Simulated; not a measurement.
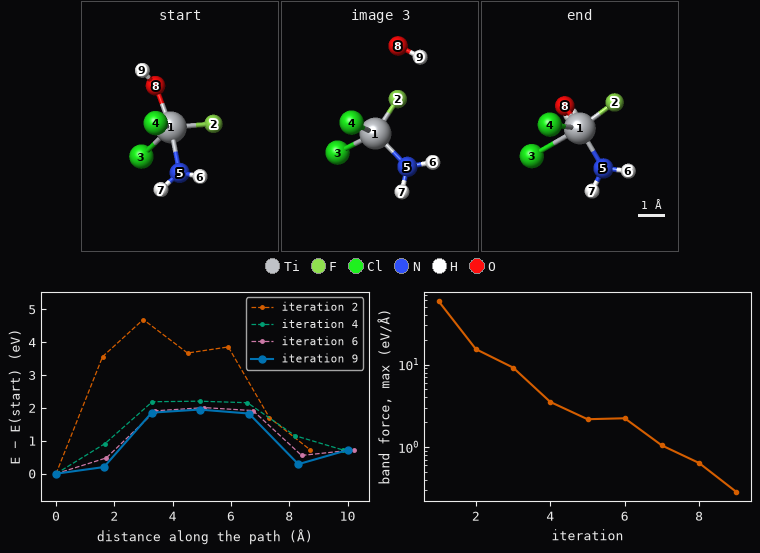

NEB run on TiNH₃OCl₂F (multiplicity 2). Images are numbered from 0 (start) to 6 (end). The plot follows the band through its iterations. The picture is a ball-and-stick view, seen from a free direction.

Theory: UKS PBE/def2-SVP. Set-up: 5 movable images; climbing image; force threshold 0.5 eV/Å; iteration limit 60; starting path through a guess of the saddle point.

### Did the band converge, and can the barrier be trusted?

The result isn't final. The band hadn't converged when the run stopped after 9 iterations. The largest component of the band force went from 58 to 0.29 eV/Å. The barrier read from it is provisional: over the last two iterations the highest image moved from 1.98 eV to 1.95 eV. The force threshold is so loose that the height of the top is at best an upper bound. The first iteration put the highest image at 12.26 eV. Relative to the start the highest point is image 3 at +1.95 eV and the end lies at +0.72 eV, but the profile dips to +0.29 eV at image 5 on the way, so there may be an intermediate minimum, or an end is no minimum.

The PBE/def2-SVP path search behind this (9 atoms in its input) lasted 1.8 min of wall time on 4 threads of Intel Xeon 6975P-C (Granite Rapids), with a peak memory of 0.4 GiB. The command was `dft run input.yaml --threads 4 --pin off --max-ram 5120MiB --backend cpu --events-out ev --progress --plain --runs-dir out`. The host was shared, and the program was a development build.
